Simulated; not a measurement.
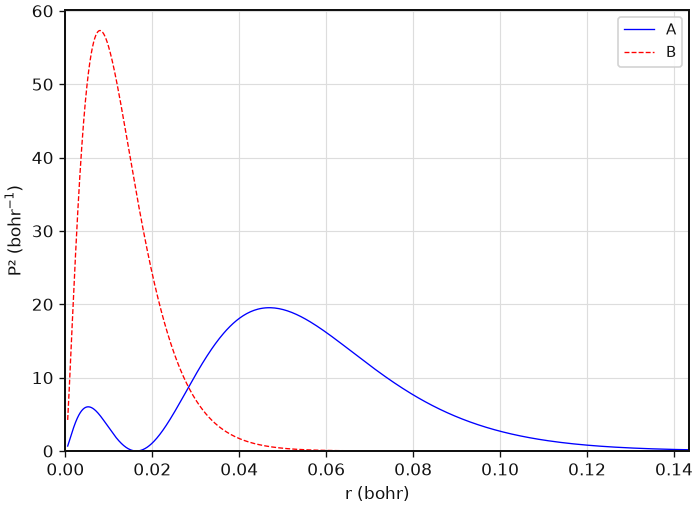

System: Np⁸⁵⁺ (Z = 93, 8 electrons), configuration [He] 2s2 2p4 (high spin). Level of theory: scalar-relativistic Kohn-Sham, SCAN, spin-polarised, spherical densities, finite nucleus. Computed with the in-house radial solver.

The plot shows the radial probability densities P² of 1s up and 2s up.

Q: Which curve belongs to which orbital?

Answer: A is 2s up; B is 1s up. 1s up: outer maximum at 0.00796 bohr, ⟨r⟩ = 0.0134 bohr, 0 nodes, eigenvalue −129.1 keV; 2s up: outer maximum at 0.0469 bohr, ⟨r⟩ = 0.0552 bohr, 1 node, eigenvalue −31.51 keV.

Run time: the run behind this took 0.09 s of wall time on one thread (processor not recorded).
